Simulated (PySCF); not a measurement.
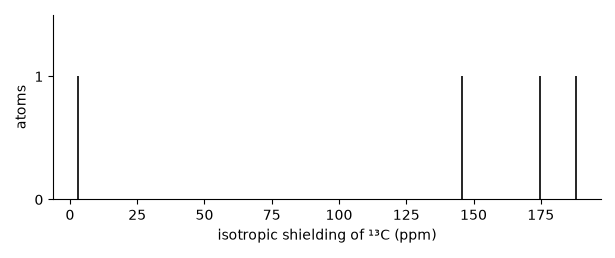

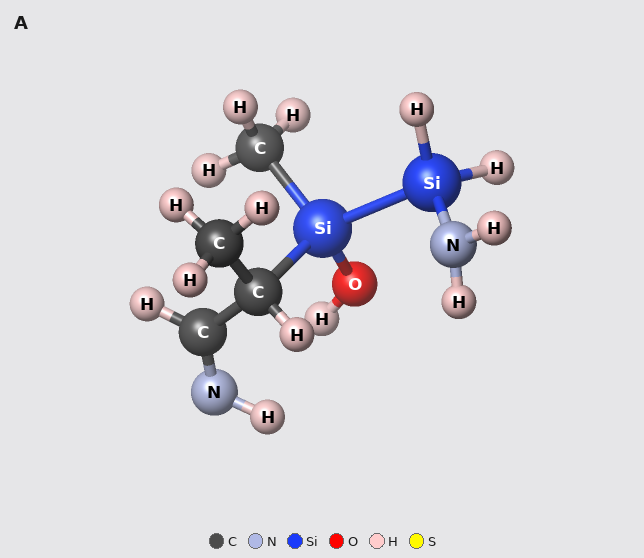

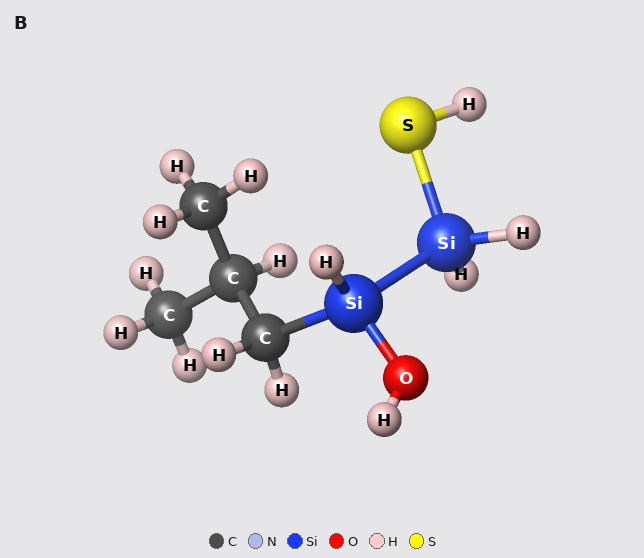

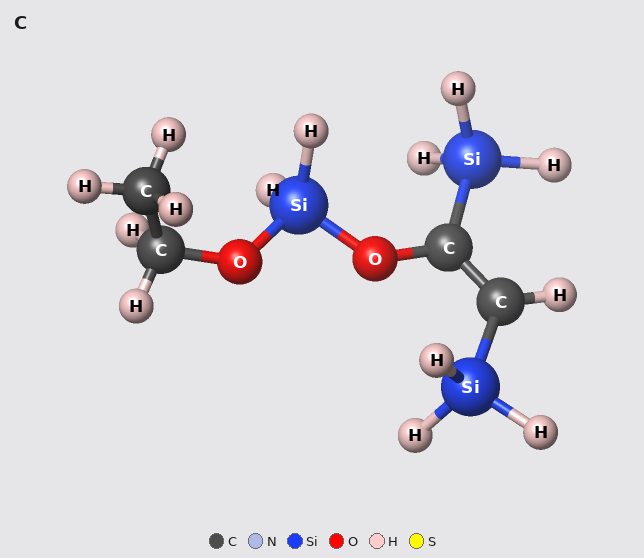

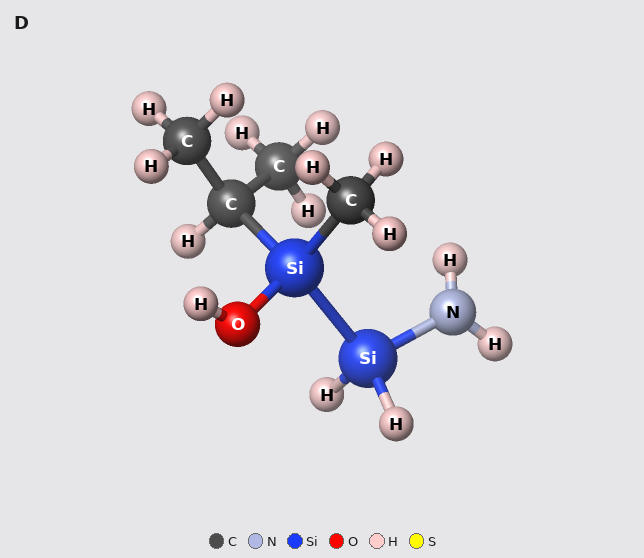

The sticks are computed shieldings of one of the molecules, for one fixed geometry (GFN2-xTB) with near-equal lines merged to their mean. Low shielding means a high chemical shift. Method: GIAO PBE0/pcSseg-1 NMR shielding, non-relativistic, gas phase (PySCF 2.14.0).

**Match the spectrum to a structure.**

A, `[H]/N=C\[C@H](C)[Si@](C)(O)[SiH2]N`. Its 4 C atoms give lines at 3.0, 145.7, 174.6, 188.0 ppm.

The geometry is semi-empirical. Around Si such bond lengths and angles can be off by a tenth of an ångström or more and by several degrees, and values that hang on the shape move with them.

Timing: 4 timed runs behind this (PBE0/pcSseg-1 NMR shielding; inputs of 22 to 23 atoms) took 96 s to 2.3 min of wall time each, on one thread of Arm Neoverse N1. The hosts were shared with other jobs.
